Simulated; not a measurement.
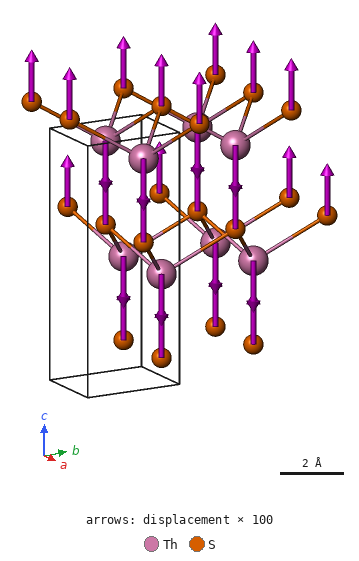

This is a relaxation of solid ThS (built on the wurtzite type) (coarse preliminary run). The starting structure is drawn; purple arrows show the displacements (the part carried along by the change of the cell is left out), magnified 100 times.

The picture is a ball-and-stick view of the cell of the calculation, repeated 2 × 2 × 1 with one cell outlined, seen slightly off an axis.

Case: volume 32.777 Å^3/atom.

Level of theory: DFT LDA, scalar-relativistic, plane waves, PAW. (plane-wave cutoff 420 eV; k-point mesh 6 × 6 × 4; occupations gaussian; smearing width 0.05 eV; no spin polarisation; cell relaxed at fixed volume; force threshold 0.04 eV/Å; at most 40 steps)

What happened in the run?

The largest moves relative to the cell, 0.017 Å, are those of Th and S atoms. Largest moves by element: S 0.017 Å, Th 0.017 Å. The drawn cell changes at constant volume: a = b 4.299 → 4.258 Å (−1.0 %), c 8.190 → 8.349 Å (+1.9 %). Among the contacts that change: S–Th 2.721 → 2.740 Å, S–Th 2.837 → 2.846 Å. The space group stays P6_3mc (No. 186). The energy falls by 3.1 meV per atom in 1 accepted move (2 points after the start). The largest force component goes from 0.0027 to 0.01 eV/Å. Pressure: −7.22 GPa at the start and −7.67 GPa at the end. At 1 point the geometry stayed and the basis and grid were re-selected for the new cell (energy shift of less than 0.05 meV per atom at most each time).

Time and hardware: the LDA fixed-volume relaxation behind this (4 atoms in its input) took 11 s of wall time on 4 threads of Arm Neoverse N1, with a peak memory of 0.41 GiB. Launch command: `dft run input.yaml --threads 4 --pin off --max-ram 4096MiB --backend cpu --events-out ev --progress --plain --runs-dir out`. The host was shared, and the program was a development build.
